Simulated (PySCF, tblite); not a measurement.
# C₆H₅Cl: changes of charge, part 2 of 3

tblite 0.8.0 and PySCF 2.14.0. Atoms count from 0. Earlier steps stand in the parts before.

## 10. Relaxing the molecule at PBE0-D3(BJ)/def2-SVP

This step treats C₆H₅Cl+ (doublet), labelled `Cl[C]1C=CC=C[CH+]1` (the label fixes atoms and charge, not where charge and spin sit).

Job settings and geometry (Å):

```
{"job": {"xc": "PBE0", "basis": "def2-SVP", "d3": "d3bj", "grid": 1, "kind": "geom"}, "charge": 1, "multiplicity": 2}
Cl     3.015881     0.215064    -0.022630
C      1.339682     0.095641    -0.014306
C      0.547556     1.272913     0.004857
C     -0.821029     1.165204     0.008533
C     -1.428239    -0.102129    -0.003153
C     -0.647078    -1.270193    -0.023222
C      0.722872    -1.182237    -0.028909
H      1.029980     2.238656     0.018275
H     -1.436052     2.053020     0.022700
H     -2.506705    -0.179267     0.008273
H     -1.129586    -2.236442    -0.032877
H      1.337776    -2.069578    -0.041692
```

What it wrote:

```text
step   0  E = -690.79448622  max force = 0.008855
step   1  E = -690.79582144  max force = 0.003530
step   2  E = -690.79570943  max force = 0.002057
step   3  E = -690.79582452  max force = 0.001035
step   4  E = -690.79585168  max force = 0.001211
step   5  E = -690.79585216  max force = 0.001339
step   6  E = -690.79585797  max force = 0.000321
optimisation converged
```

Wall time 76 s (1 thread of Arm Neoverse V1, shared host); peak memory 0.56 GiB.

Along the way: (the energy doesn't fall at every step)

```tsv
step	energy from step 0 (eV)	largest force component (eV/Å)
0	0.0000	0.4553
1	-0.0363	0.1815
2	-0.0333	0.1058
3	-0.0364	0.0532
4	-0.0372	0.0623
5	-0.0372	0.0689
6	-0.0373	0.0165
```

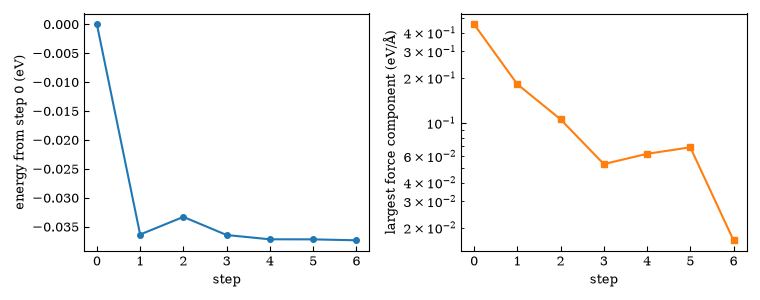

Energy and largest force along the relaxation.

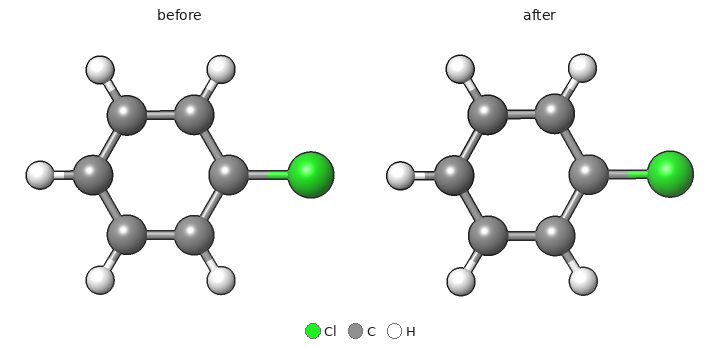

The geometry before (left) and after (right).

Close pairs (by a distance rule), those that changed most:

```tsv
bond	before (Å)	after (Å)	change (Å)
C4–C5	1.405	1.419	+0.014
C3–C4	1.405	1.419	+0.014
C4–H9	1.081	1.094	+0.012
C2–H7	1.080	1.092	+0.012
C6–H11	1.080	1.092	+0.012
C5–H10	1.080	1.092	+0.012
C3–H8	1.080	1.092	+0.012
Cl0–C1	1.680	1.669	-0.012
```

The end geometry stands in the next job.

```tsv
at the end point	value
point group (found at 0.08 Å tolerance)	C2v
rotational constants (GHz, main isotopes)	5.414, 1.635, 1.256
⟨S²⟩	0.765
```

## 11. Harmonic vibrations (C₆H₅Cl+ (doublet), Cl[C]1C=CC=C[CH+]1): PBE0-D3(BJ)/def2-SVP

Job settings and geometry (Å):

```
{"job": {"xc": "PBE0", "basis": "def2-SVP", "d3": "d3bj", "grid": 2, "kind": "hessian"}, "charge": 1, "multiplicity": 2}
Cl     2.985518     0.225629    -0.144461
C      1.323495     0.098775    -0.068043
C      0.536928     1.292030    -0.016898
C     -0.828533     1.176202     0.043567
C     -1.427523    -0.110291     0.052496
C     -0.642685    -1.291799     0.006079
C      0.724606    -1.199787    -0.054680
H      1.037217     2.262679    -0.027011
H     -1.457587     2.068194     0.082534
H     -2.517364    -0.192871     0.094267
H     -1.131149    -2.268615     0.017030
H      1.364410    -2.083997    -0.092517
```

What it wrote:

```text
coarse grid: 11240 points
cycle   1  E = -690.6807434911  dE =  1.369e+00  |g| = 2.424e-01  |ddm| = 3.066e+00
cycle   2  E = -690.6335852195  dE =  4.716e-02  |g| = 4.044e-01  |ddm| = 7.478e-01
cycle   3  E = -690.7141603317  dE = -8.058e-02  |g| = 5.005e-02  |ddm| = 4.384e-01
cycle   4  E = -690.7149030347  dE = -7.427e-04  |g| = 3.652e-02  |ddm| = 8.266e-02
cycle   5  E = -690.7156932652  dE = -7.902e-04  |g| = 8.349e-03  |ddm| = 4.387e-02
cycle   6  E = -690.7157435818  dE = -5.032e-05  |g| = 3.485e-03  |ddm| = 1.572e-02
cycle   7  E = -690.7157592987  dE = -1.572e-05  |g| = 1.399e-03  |ddm| = 8.353e-03
cycle   8  E = -690.7157627416  dE = -3.443e-06  |g| = 4.762e-04  |ddm| = 3.617e-03
final grid: 105856 points
cycle   9  E = -690.7958802011  dE = -2.327e-05  |g| = 3.723e-03  |ddm| = 2.138e-02
cycle  10  E = -690.7958766797  dE =  3.521e-06  |g| = 4.519e-03  |ddm| = 1.007e-02
cycle  11  E = -690.7958882244  dE = -1.154e-05  |g| = 8.111e-04  |ddm| = 6.526e-03
cycle  12  E = -690.7958886360  dE = -4.117e-07  |g| = 2.033e-04  |ddm| = 1.322e-03
cycle  13  E = -690.7958886786  dE = -4.259e-08  |g| = 1.304e-04  |ddm| = 3.636e-04
cycle  14  E = -690.7958887079  dE = -2.931e-08  |g| = 9.263e-05  |ddm| = 3.165e-04
cycle  15  E = -690.7958887260  dE = -1.805e-08  |g| = 4.501e-05  |ddm| = 3.298e-04
cycle  16  E = -690.7958887300  dE = -3.957e-09  |g| = 1.276e-05  |ddm| = 1.576e-04
cycle  17  E = -690.7958887305  dE = -5.566e-10  |g| = 4.533e-06  |ddm| = 6.545e-05
cycle  18  E = -690.7958887306  dE = -1.251e-10  |g| = 5.022e-06  |ddm| = 2.612e-05
cycle  19  E = -690.7958887307  dE = -5.502e-11  |g| = 1.965e-06  |ddm| = 1.485e-05
converged SCF energy = -690.7958887307

mode    cm-1
  1     149.1
  2     308.1
  3     361.7
  4     408.6
  5     434.8
  6     542.0
  7     618.7
  8     735.5
  9     789.4
 10     806.1
 11     965.5
 12    1001.0
 13    1006.7
 14    1022.3
 15    1034.1
 16    1107.1
 17    1150.2
 18    1156.0
 19    1207.2
 20    1290.8
 21    1398.7
 22    1453.4
 23    1458.0
 24    1546.0
 25    1682.5
 26    3229.1
 27    3238.1
 28    3239.9
 29    3248.0
 30    3250.4
ZPE 238.291  H(298)-E 255.776  G(298)-E 159.500 kJ/mol  S 322.91 J/(mol K)
```

Run time: 11 min. Hardware: 1 thread of Arm Neoverse V1, shared host; peak memory 2.1 GiB.

Zero-point energy 238.29 kJ/mol (xTB gave 225.10).

## 12. Single point (C₆H₅Cl): wB97X-D3(BJ)/ma-def2-TZVP

Geometry: PBE0-D3(BJ)/def2-SVP, that of another charge or spin state.

The job, as its differences from that of step 11:

```diff
@@ -1,2 +1,2 @@
-{"job": {"xc": "PBE0", "basis": "def2-SVP", "d3": "d3bj", "grid": 2, "kind": "hessian"}, "charge": 1, "multiplicity": 2}
+{"job": {"kind": "sp", "xc": "wB97X", "basis": "ma-def2-TZVP", "d3": "d3bj", "grid": 2}, "charge": 0, "multiplicity": 1}
 Cl     2.985518     0.225629    -0.144461
```

What it wrote:

```text
coarse grid: 11240 points
cycle   1  E = -692.0383632057  dE =  1.478e+00  |g| = 3.488e-01  |ddm| = 3.576e+00
cycle   2  E = -692.0550558121  dE = -1.669e-02  |g| = 3.081e-01  |ddm| = 7.183e-01
cycle   3  E = -692.0753272688  dE = -2.027e-02  |g| = 5.310e-02  |ddm| = 3.375e-01
cycle   4  E = -692.0761865033  dE = -8.592e-04  |g| = 2.023e-02  |ddm| = 1.179e-01
cycle   5  E = -692.0762948995  dE = -1.084e-04  |g| = 4.834e-03  |ddm| = 3.389e-02
cycle   6  E = -692.0763021920  dE = -7.293e-06  |g| = 1.748e-03  |ddm| = 1.532e-02
final grid: 105856 points
cycle   7  E = -692.0539302127  dE = -4.803e-05  |g| = 4.535e-03  |ddm| = 1.071e-01
cycle   8  E = -692.0539318276  dE = -1.615e-06  |g| = 2.211e-03  |ddm| = 1.068e-02
cycle   9  E = -692.0539324950  dE = -6.674e-07  |g| = 4.871e-04  |ddm| = 3.577e-03
cycle  10  E = -692.0539325540  dE = -5.900e-08  |g| = 2.046e-04  |ddm| = 7.766e-04
cycle  11  E = -692.0539325658  dE = -1.182e-08  |g| = 4.429e-05  |ddm| = 4.515e-04
cycle  12  E = -692.0539325668  dE = -1.028e-09  |g| = 2.476e-05  |ddm| = 1.092e-04
converged SCF energy = -692.0539325668
```

It took 22 s on 1 thread of Arm Neoverse V1, shared host; peak memory 1.2 GiB.

## 13. Single point (C6H5Cl+ (doublet), Cl[C]1C=CC=C[CH+]1): wB97X-D3(BJ)/ma-def2-TZVP

Geometry: PBE0-D3(BJ)/def2-SVP.

The job, as its differences from that of step 12:

```diff
@@ -1,2 +1,2 @@
-{"job": {"kind": "sp", "xc": "wB97X", "basis": "ma-def2-TZVP", "d3": "d3bj", "grid": 2}, "charge": 0, "multiplicity": 1}
+{"job": {"kind": "sp", "xc": "wB97X", "basis": "ma-def2-TZVP", "d3": "d3bj", "grid": 2}, "charge": 1, "multiplicity": 2}
 Cl     2.985518     0.225629    -0.144461
```

What it wrote:

```text
final grid: 105856 points
cycle   1  E = -691.7170092836  dE = -1.859e-02  |g| = 1.642e-01  |ddm| = 4.417e-01
cycle   2  E = -691.7198845785  dE = -2.875e-03  |g| = 1.494e-01  |ddm| = 2.711e-01
cycle   3  E = -691.7305315959  dE = -1.065e-02  |g| = 1.964e-02  |ddm| = 1.355e-01
cycle   4  E = -691.7307666493  dE = -2.351e-04  |g| = 7.114e-03  |ddm| = 2.832e-02
cycle   5  E = -691.7308667812  dE = -1.001e-04  |g| = 4.535e-03  |ddm| = 1.557e-02
cycle   6  E = -691.7309032691  dE = -3.649e-05  |g| = 1.695e-03  |ddm| = 8.207e-03
cycle   7  E = -691.7309145265  dE = -1.126e-05  |g| = 8.587e-04  |ddm| = 5.122e-03
cycle   8  E = -691.7309174169  dE = -2.890e-06  |g| = 4.456e-04  |ddm| = 2.812e-03
cycle   9  E = -691.7309183244  dE = -9.074e-07  |g| = 2.414e-04  |ddm| = 1.572e-03
cycle  10  E = -691.7309185325  dE = -2.082e-07  |g| = 9.120e-05  |ddm| = 8.683e-04
cycle  11  E = -691.7309185679  dE = -3.536e-08  |g| = 4.050e-05  |ddm| = 4.177e-04
cycle  12  E = -691.7309185726  dE = -4.736e-09  |g| = 2.937e-05  |ddm| = 1.535e-04
converged SCF energy = -691.7309185726
```

It took 51 s on 1 thread of Arm Neoverse V1, shared host; peak memory 1.4 GiB.

## 14. Single point (C6H5Cl): wB97X-D3(BJ)/ma-def2-TZVP in acetonitrile

Geometry: PBE0-D3(BJ)/def2-SVP.

Job settings and geometry (Å):

```
{"job": {"kind": "sp", "xc": "wB97X", "basis": "ma-def2-TZVP", "d3": "d3bj", "grid": 2, "solvent": "acetonitrile"}, "charge": 0, "multiplicity": 1}
Cl     3.055733     0.225048    -0.013318
C      1.326936     0.097483    -0.008141
C      0.553775     1.257826     0.008826
C     -0.835308     1.147654     0.012704
C     -1.445108    -0.106176    -0.000189
C     -0.658620    -1.257448    -0.017024
C      0.731696    -1.163425    -0.021101
H      1.043397     2.232866     0.018744
H     -1.444554     2.054423     0.025831
H     -2.534285    -0.186127     0.002843
H     -1.129178    -2.243394    -0.027148
H      1.358178    -2.056707    -0.034123
```

What it wrote:

```text
final grid: 105856 points
cycle   1  E = -692.0656676621  dE = -5.005e-04  |g| = 1.295e-02  |ddm| = 3.258e-01
cycle   2  E = -692.0657242687  dE = -5.661e-05  |g| = 8.008e-03  |ddm| = 8.733e-02
cycle   3  E = -692.0657422505  dE = -1.798e-05  |g| = 2.454e-03  |ddm| = 1.786e-02
cycle   4  E = -692.0657452537  dE = -3.003e-06  |g| = 1.123e-03  |ddm| = 1.754e-02
cycle   5  E = -692.0657457312  dE = -4.775e-07  |g| = 2.360e-04  |ddm| = 4.746e-03
cycle   6  E = -692.0657457591  dE = -2.793e-08  |g| = 8.864e-05  |ddm| = 9.110e-04
cycle   7  E = -692.0657457652  dE = -6.116e-09  |g| = 3.117e-05  |ddm| = 4.780e-04
converged SCF energy = -692.0657457652
```

It took 19 s on 1 thread of Arm Neoverse V1, shared host; peak memory 1.4 GiB.

## 15. Single point (C₆H₅Cl+ (doublet), Cl[C]1C=CC=C[CH+]1): wB97X-D3(BJ)/ma-def2-TZVP in acetonitrile

Geometry: PBE0-D3(BJ)/def2-SVP.

Job settings and geometry (Å):

```
{"job": {"kind": "sp", "xc": "wB97X", "basis": "ma-def2-TZVP", "d3": "d3bj", "grid": 2, "solvent": "acetonitrile"}, "charge": 1, "multiplicity": 2}
Cl     2.985518     0.225629    -0.144461
C      1.323495     0.098775    -0.068043
C      0.536928     1.292030    -0.016898
C     -0.828533     1.176202     0.043567
C     -1.427523    -0.110291     0.052496
C     -0.642685    -1.291799     0.006079
C      0.724606    -1.199787    -0.054680
H      1.037217     2.262679    -0.027011
H     -1.457587     2.068194     0.082534
H     -2.517364    -0.192871     0.094267
H     -1.131149    -2.268615     0.017030
H      1.364410    -2.083997    -0.092517
```

What it wrote:

```text
final grid: 105856 points
cycle   1  E = -691.8141502174  dE = -4.121e-04  |g| = 1.103e-02  |ddm| = 2.343e-01
cycle   2  E = -691.8142088166  dE = -5.860e-05  |g| = 8.736e-03  |ddm| = 7.423e-02
cycle   3  E = -691.8142514044  dE = -4.259e-05  |g| = 2.297e-03  |ddm| = 1.784e-02
cycle   4  E = -691.8142649318  dE = -1.353e-05  |g| = 1.405e-03  |ddm| = 1.879e-02
cycle   5  E = -691.8142710080  dE = -6.076e-06  |g| = 7.659e-04  |ddm| = 7.497e-03
cycle   6  E = -691.8142742537  dE = -3.246e-06  |g| = 4.829e-04  |ddm| = 3.467e-03
cycle   7  E = -691.8142754309  dE = -1.177e-06  |g| = 1.977e-04  |ddm| = 3.295e-03
cycle   8  E = -691.8142756407  dE = -2.098e-07  |g| = 1.257e-04  |ddm| = 8.218e-04
cycle   9  E = -691.8142757279  dE = -8.728e-08  |g| = 4.920e-05  |ddm| = 5.962e-04
cycle  10  E = -691.8142757398  dE = -1.190e-08  |g| = 1.684e-05  |ddm| = 3.239e-04
cycle  11  E = -691.8142757406  dE = -8.051e-10  |g| = 6.343e-06  |ddm| = 9.215e-05
converged SCF energy = -691.8142757406
```

Run time: 41 s. Hardware: 1 thread of Arm Neoverse V1, shared host; peak memory 1.4 GiB.

## 16. Changes of charge: wB97X-D3(BJ)/ma-def2-TZVP

This step combines the energies above: geometries from PBE0-D3(BJ)/def2-SVP, zero-point and thermal terms from PBE0-D3(BJ)/def2-SVP.

Job settings and geometry (Å):

```
{"job": {"kind": "rx", "dirs": [1], "geom": {"xc": "PBE0", "basis": "def2-SVP", "d3": "d3bj", "grid": 1}, "hess": 1, "level": {"xc": "wB97X", "basis": "ma-def2-TZVP", "d3": "d3bj", "solvents": ["acetonitrile"]}}, "charge": 0, "multiplicity": 1}
Cl     3.055733     0.225048    -0.013318
C      1.326936     0.097483    -0.008141
C      0.553775     1.257826     0.008826
C     -0.835308     1.147654     0.012704
C     -1.445108    -0.106176    -0.000189
C     -0.658620    -1.257448    -0.017024
C      0.731696    -1.163425    -0.021101
H      1.043397     2.232866     0.018744
H     -1.444554     2.054423     0.025831
H     -2.534285    -0.186127     0.002843
H     -1.129178    -2.243394    -0.027148
H      1.358178    -2.056707    -0.034123
```

Output (the driver's rows laid out field by field):

```text
ionisation and electron attachment, wB97X-D3(BJ)/ma-def2-TZVP // PBE0-D3(BJ)/def2-SVP

row 1
  change                  oxidation
  charge                  1
  multiplicity            2
  vertical_ev             9.1682
  vertical_s2             0.772
  formula                 C6H5Cl
  smiles                  Cl[C]1C=CC=C[CH+]1
  kept                    yes
  pieces                  1
  point_group             C2v
  adiabatic_electronic_ev 8.98
  adiabatic_ev            8.9525
  free_energy_ev          8.9277
  s2                      0.774
  bonds_moved             0 1 1.734 1.669; 1 6 1.394 1.43; 1 2 1.394 1.43; 3 4 1.394 1.419
  spin_on                 4 C 0.408; 1 C 0.298; 0 Cl 0.196; 2 C 0.095
  charge_moved            0 Cl 0.276; 4 C 0.168; 1 C 0.098
  vertical_back_ev        8.7897
  relaxation_parent_ev    0.1903
  relaxation_ion_ev       0.1883
  reorganisation_ev       0.3786
  solution                solvent acetonitrile, absolute_potential_v 6.7906, solvation_parent_kj -12.65, solvation_ion_kj -218.85
```

It took 22 min on 1 thread of Arm Neoverse V1, shared host; peak memory 1.4 GiB.

Energy taken up on oxidation, or given off on reduction (eV; adiabatic with zero-point energy):

```tsv
change	product	vertical	adiabatic	free energy	reorganisation	⟨S²⟩
oxidation (multiplicity 2)	Cl[C]1C=CC=C[CH+]1	9.17	8.95	8.93	0.38	0.77
```

On oxidation to multiplicity 2 charge changes most on Cl0 (+0.28 e), C4 (+0.17 e), C1 (+0.10 e); the spin sits on C4 (0.41), C1 (0.30), Cl0 (0.20); the bond Cl0–C1 goes from 1.734 to 1.669 Å; the absolute potential is 6.79 V in acetonitrile.

## 17. Single point (C₆H₅Cl): wB97X-D3(BJ)/6-311++G(2d,2p)

Geometry: PBE0-D3(BJ)/def2-SVP.

The job, as its differences from that of step 16:

```diff
@@ -1,2 +1,2 @@
-{"job": {"kind": "rx", "dirs": [1], "geom": {"xc": "PBE0", "basis": "def2-SVP", "d3": "d3bj", "grid": 1}, "hess": 1, "level": {"xc": "wB97X", "basis": "ma-def2-TZVP", "d3": "d3bj", "solvents": ["acetonitrile"]}}, "charge": 0, "multiplicity": 1}
+{"job": {"kind": "sp", "xc": "wB97X", "basis": "6-311++G(2d,2p)", "d3": "d3bj", "grid": 2}, "charge": 0, "multiplicity": 1}
 Cl     3.055733     0.225048    -0.013318
```

What it wrote:

```text
coarse grid: 11240 points
cycle   1  E = -692.0117968141  dE =  1.491e+00  |g| = 3.549e-01  |ddm| = 8.845e+00
cycle   2  E = -692.0295153249  dE = -1.772e-02  |g| = 3.028e-01  |ddm| = 3.126e+00
cycle   3  E = -692.0494274679  dE = -1.991e-02  |g| = 5.635e-02  |ddm| = 1.812e+00
cycle   4  E = -692.0503649210  dE = -9.375e-04  |g| = 2.068e-02  |ddm| = 3.874e-01
cycle   5  E = -692.0504798336  dE = -1.149e-04  |g| = 5.063e-03  |ddm| = 2.444e-01
cycle   6  E = -692.0504882516  dE = -8.418e-06  |g| = 1.745e-03  |ddm| = 1.129e-01
final grid: 105856 points
cycle   7  E = -692.0413735313  dE = -5.213e-05  |g| = 3.180e-03  |ddm| = 1.553e-01
cycle   8  E = -692.0413747878  dE = -1.257e-06  |g| = 1.661e-03  |ddm| = 3.225e-02
cycle   9  E = -692.0413752895  dE = -5.017e-07  |g| = 4.041e-04  |ddm| = 1.073e-02
cycle  10  E = -692.0413753295  dE = -4.003e-08  |g| = 1.771e-04  |ddm| = 1.868e-03
cycle  11  E = -692.0413753379  dE = -8.383e-09  |g| = 3.560e-05  |ddm| = 1.283e-03
converged SCF energy = -692.0413753379
```

Wall time 15 s (1 thread of Arm Neoverse V1, shared host); peak memory 1 GiB.

## 18. Single point (C6H5Cl+ (doublet)): wB97X-D3(BJ)/6-311++G(2d,2p)

Geometry: PBE0-D3(BJ)/def2-SVP, that of another charge or spin state.

The job, as its differences from that of step 17:

```diff
@@ -1,2 +1,2 @@
-{"job": {"kind": "sp", "xc": "wB97X", "basis": "6-311++G(2d,2p)", "d3": "d3bj", "grid": 2}, "charge": 0, "multiplicity": 1}
+{"job": {"kind": "sp", "xc": "wB97X", "basis": "6-311++G(2d,2p)", "d3": "d3bj", "grid": 2}, "charge": 1, "multiplicity": 2}
 Cl     3.055733     0.225048    -0.013318
```

What it wrote:

```text
final grid: 105856 points
cycle   1  E = -691.7045158255  dE = -2.259e-09  |g| = 3.054e-05  |ddm| = 1.733e-04
converged SCF energy = -691.7045158255
```

Wall time 75 s (1 thread of Arm Neoverse V1, shared host); peak memory 1.3 GiB.

## 19. Single point (C₆H₅Cl): wB97X-D3(BJ)/6-311++G(2d,2p)

Geometry: PBE0-D3(BJ)/def2-SVP, that of another charge or spin state.

Job settings and geometry (Å):

```
{"job": {"kind": "sp", "xc": "wB97X", "basis": "6-311++G(2d,2p)", "d3": "d3bj", "grid": 2}, "charge": 0, "multiplicity": 1}
Cl     2.985518     0.225629    -0.144461
C      1.323495     0.098775    -0.068043
C      0.536928     1.292030    -0.016898
C     -0.828533     1.176202     0.043567
C     -1.427523    -0.110291     0.052496
C     -0.642685    -1.291799     0.006079
C      0.724606    -1.199787    -0.054680
H      1.037217     2.262679    -0.027011
H     -1.457587     2.068194     0.082534
H     -2.517364    -0.192871     0.094267
H     -1.131149    -2.268615     0.017030
H      1.364410    -2.083997    -0.092517
```

What it wrote:

```text
coarse grid: 11240 points
cycle   1  E = -692.0043879613  dE =  1.472e+00  |g| = 3.555e-01  |ddm| = 8.407e+00
cycle   2  E = -692.0211048847  dE = -1.672e-02  |g| = 3.075e-01  |ddm| = 2.659e+00
cycle   3  E = -692.0416374154  dE = -2.053e-02  |g| = 5.572e-02  |ddm| = 1.578e+00
cycle   4  E = -692.0425663200  dE = -9.289e-04  |g| = 1.951e-02  |ddm| = 3.776e-01
cycle   5  E = -692.0426681636  dE = -1.018e-04  |g| = 4.939e-03  |ddm| = 2.019e-01
cycle   6  E = -692.0426758365  dE = -7.673e-06  |g| = 1.760e-03  |ddm| = 8.857e-02
final grid: 105856 points
cycle   7  E = -692.0337868432  dE = -5.210e-05  |g| = 3.152e-03  |ddm| = 1.327e-01
cycle   8  E = -692.0337880620  dE = -1.219e-06  |g| = 1.694e-03  |ddm| = 2.854e-02
cycle   9  E = -692.0337885997  dE = -5.377e-07  |g| = 4.441e-04  |ddm| = 9.164e-03
cycle  10  E = -692.0337886503  dE = -5.064e-08  |g| = 1.873e-04  |ddm| = 1.787e-03
cycle  11  E = -692.0337886599  dE = -9.563e-09  |g| = 3.793e-05  |ddm| = 1.035e-03
converged SCF energy = -692.0337886599
```

It took 15 s on 1 thread of Arm Neoverse V1, shared host; peak memory 1 GiB.

## 20. Single point (C6H5Cl+ (doublet), Cl[C]1C=CC=C[CH+]1): wB97X-D3(BJ)/6-311++G(2d,2p)

Geometry: PBE0-D3(BJ)/def2-SVP.

The job, as its differences from that of step 19:

```diff
@@ -1,2 +1,2 @@
-{"job": {"kind": "sp", "xc": "wB97X", "basis": "6-311++G(2d,2p)", "d3": "d3bj", "grid": 2}, "charge": 0, "multiplicity": 1}
+{"job": {"kind": "sp", "xc": "wB97X", "basis": "6-311++G(2d,2p)", "d3": "d3bj", "grid": 2}, "charge": 1, "multiplicity": 2}
 Cl     2.985518     0.225629    -0.144461
```

What it wrote:

```text
final grid: 105856 points
cycle   1  E = -691.6971605438  dE = -1.866e-02  |g| = 1.617e-01  |ddm| = 2.442e+00
cycle   2  E = -691.7001463431  dE = -2.986e-03  |g| = 1.467e-01  |ddm| = 1.265e+00
cycle   3  E = -691.7104840101  dE = -1.034e-02  |g| = 1.864e-02  |ddm| = 4.530e-01
cycle   4  E = -691.7107145888  dE = -2.306e-04  |g| = 7.131e-03  |ddm| = 3.385e-02
cycle   5  E = -691.7108134508  dE = -9.886e-05  |g| = 4.442e-03  |ddm| = 2.854e-02
cycle   6  E = -691.7108516431  dE = -3.819e-05  |g| = 1.615e-03  |ddm| = 1.898e-02
cycle   7  E = -691.7108623216  dE = -1.068e-05  |g| = 8.546e-04  |ddm| = 1.326e-02
cycle   8  E = -691.7108649219  dE = -2.600e-06  |g| = 4.346e-04  |ddm| = 7.239e-03
cycle   9  E = -691.7108658601  dE = -9.382e-07  |g| = 2.240e-04  |ddm| = 2.788e-03
cycle  10  E = -691.7108660438  dE = -1.837e-07  |g| = 8.433e-05  |ddm| = 1.298e-03
cycle  11  E = -691.7108660744  dE = -3.061e-08  |g| = 3.907e-05  |ddm| = 8.502e-04
cycle  12  E = -691.7108660799  dE = -5.455e-09  |g| = 2.563e-05  |ddm| = 4.605e-04
converged SCF energy = -691.7108660799
```

Wall time 35 s (1 thread of Arm Neoverse V1, shared host); peak memory 1.3 GiB.

(Part 2 of 3 ends here.)
